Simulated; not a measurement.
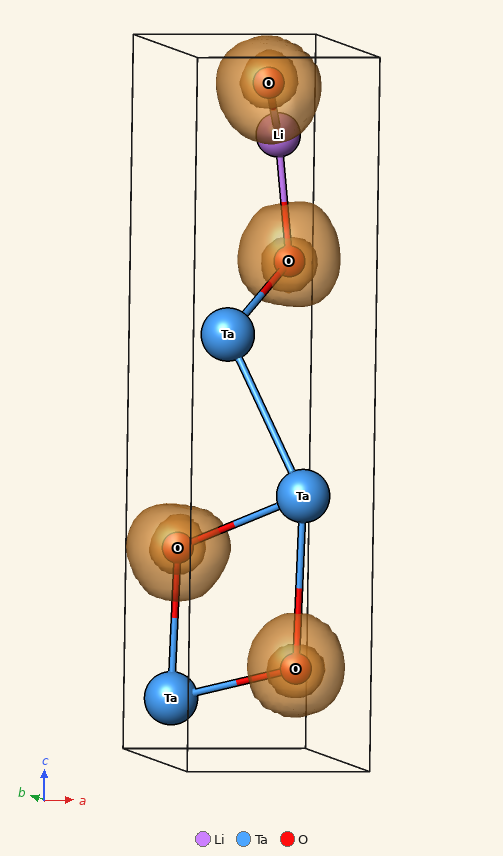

*LiTa$_{3}$O$_{4}$. Isosurface of the electron localisation function at 0.75 (orange), seen slightly off an axis. Core shells and regions of very low density are left out. Sticks mark near contacts.*

Space group P1; a cell that goes back to a database of computed crystals (as listed there, or changed since), not necessarily the ambient phase; a generated structure, not necessarily the stable one.

Theory: DFT PBE, spin-orbit coupling, plane waves, PAW.

In a PAW calculation such maps are meaningful between the atoms, not at the nuclei.

> What do the ELF domains correspond to?

The ELF exceeds this value in four regions wrapped around O (the valence shell of each), counted in one cell of 8 atoms. Any copies at cell faces, edges or corners count once.

Values along some short contacts:
Li–O (1.89 Å): the ELF peaks at about 0.85 in the valence shell of O, 0.6 Å from its nucleus, and is about 0.55 at the midpoint. Ta–O (2.07 Å): the ELF peaks at about 0.80 in the valence shell of O, 0.6 Å from its nucleus, and drops to about 0.20 between the two atoms (no shared electron pair shows on this line).

The PBE single point with spin-orbit coupling behind this (8 atoms in its input) needed 14 min of wall time on one thread of Intel Xeon at 2.7 GHz, with a peak memory of 2.2 GiB. Launch command: `dft run input.yaml --threads 1 --pin off --max-ram 2560MiB --backend cpu --events-out ev --progress --plain --runs-dir out`. The host was shared, so the time is rough. The program was a development build.
